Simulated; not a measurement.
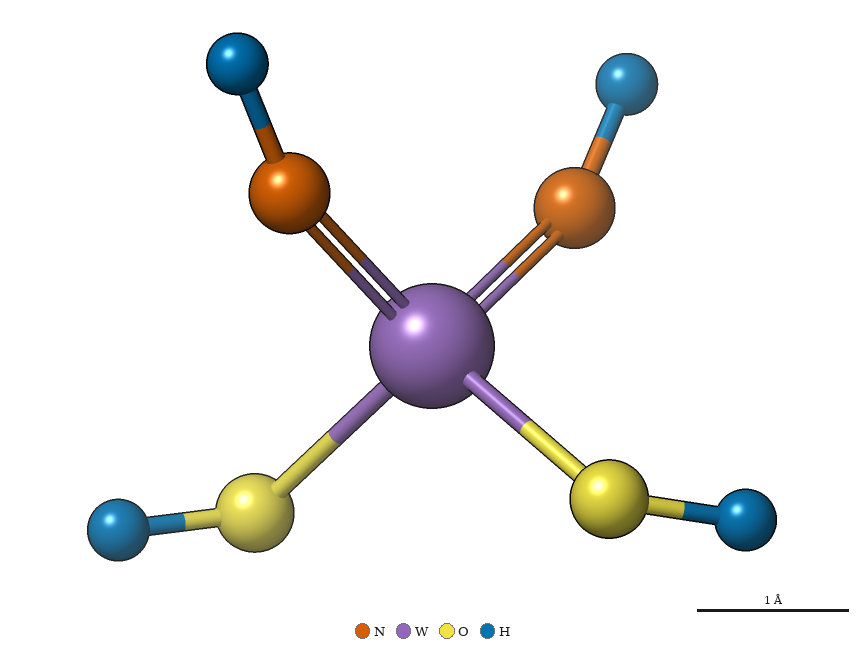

Starting geometry of the run.

The calculation was set up as follows.

```yaml
crystal:
  periodic: [false, false, false]
  atoms:
    - {symbol: N, position_ang: [-0.482722, 0.361151, -1.577223]}
    - {symbol: W, position_ang: [-0.079142, -0.016252, 0.083145]}
    - {symbol: N, position_ang: [1.646474, -0.121975, 0.353691]}
    - {symbol: O, position_ang: [-0.828917, -1.708544, 0.524818]}
    - {symbol: O, position_ang: [-0.783869, 1.377184, 1.170668]}
    - {symbol: H, position_ang: [-0.308849, 0.584806, -2.543484]}
    - {symbol: H, position_ang: [2.623452, -0.109247, 0.110256]}
    - {symbol: H, position_ang: [-1.517683, -2.085537, -0.026479]}
    - {symbol: H, position_ang: [-0.268744, 1.718414, 1.904598]}
basis:
  gaussian: {orbitals: def2-SVP}
hamiltonian: {xc: {name: revPBE}, dispersion: d3bj}
md: {timestep: 1 fs, n_steps: 30, ensemble: nvt_nose_hoover, temperature: 1000, initial_velocities: maxwell_boltzmann, seed: 604}
```

It was started with:

```sh
dft run in.yaml --threads 4 --pin off --events-out ev --progress --plain --max-ram 10444MiB
```

Output (its end):

```
mean field -8962.44766519 eV, -329.3638767306 hartree, gradient 1.3e-5 eV, S^2 0.000000; 0 other end points of the search recorded, 0 dependent functions left out
the calculation of the forces begins
reference -8962.44775166 eV, -329.3638799083 hartree; 24, 24 occupied and 84, 84 virtual orbitals, 1169 factors
1169 factors; their error is unknown
mean field -8962.44766519 eV, -329.3638767306 hartree, gradient 1.8e-5 eV, S^2 0.000000; 1 other end points of the search recorded, 0 dependent functions left out
the calculation of the forces begins
reference -8962.44775166 eV, -329.3638799083 hartree; 24, 24 occupied and 84, 84 virtual orbitals, 1169 factors
md step    30: t =    30.00 fs  T =   511.7 K  F+E_penalty+E_count = -8962.88203505 eV  E_kin = 0.462993 eV  conserved = -8962.43485868 eV  (32 SCF iters, 19 dispersion substeps)
Total energy: -8962.88212152 eV, -329.3798427060 hartree
Atom 0 at    -0.535119     0.429459    -1.627224 Å, force     0.345976    -0.413835     1.964672 eV/Å
Atom 1 at    -0.064140    -0.031962     0.058887 Å, force    -3.031485     0.572832     0.287977 eV/Å
Atom 2 at     1.626513     0.015268     0.449561 Å, force     3.497522    -0.388702    -0.173416 eV/Å
Atom 3 at    -0.935271    -1.710281     0.621589 Å, force     0.357236     0.441404     0.051237 eV/Å
Atom 4 at    -0.739084     1.345837     1.233661 Å, force    -0.819471    -0.278706    -1.725004 eV/Å
Atom 5 at    -0.353227     0.776715    -2.551708 Å, force     0.201772     0.256125    -0.861556 eV/Å
Atom 6 at     2.677840     0.189048     0.403620 Å, force    -1.640877    -0.269973     0.016922 eV/Å
Atom 7 at    -1.914790    -1.807335     0.671590 Å, force     0.523132     0.120767    -0.390829 eV/Å
Atom 8 at    -0.634950     1.484034     2.172371 Å, force     0.566195    -0.039912     0.829998 eV/Å
Dipole moment:     0.061874     0.099146     0.183744 e Å
```

Self-consistency was reached.

Time and hardware: a run of the calculation behind this (9 atoms in its input) took 31 s of wall time on 4 threads of Arm Neoverse V2. The host was shared, so the time is rough. The program was a development build.
